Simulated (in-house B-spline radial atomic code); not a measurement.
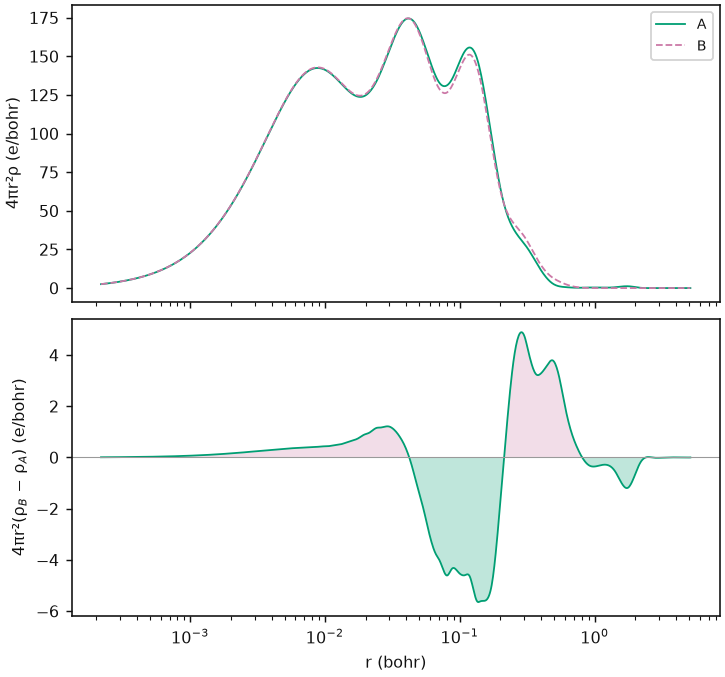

The uranium ion U⁵⁸⁺ was computed in two configurations: [Ar] 3d10 4s2 4p3 8d1 (open shells shared over both j by 2j + 1); [Ar] 3d9 4s2 4p4 5s1 (open shells shared over both j by 2j + 1). Theory: Dirac-Hartree-Fock, average of configuration, Fermi nucleus, basis-set limit (computed with an in-house B-spline radial code).

The plot shows both radial densities and the radial density of run B less that of run A; on the logarithmic r axis, areas aren't charges.

### Which run is A and which is B? Where does the charge move?

A is [Ar] 3d10 4s2 4p3 8d1 (open shells shared over both j by 2j + 1); B is [Ar] 3d9 4s2 4p4 5s1 (open shells shared over both j by 2j + 1). B holds 1.5 electrons more than A where the difference is positive (most at r = 0.29 bohr) and 1.5 electrons fewer where it is negative (most at r = 0.14 bohr), with no net change. The energy of B less that of A is 1313 eV.

Timing: of two timed runs behind this, the shorter took 0.37 s of wall time and the longer 0.42 s, on one thread (processor not recorded).
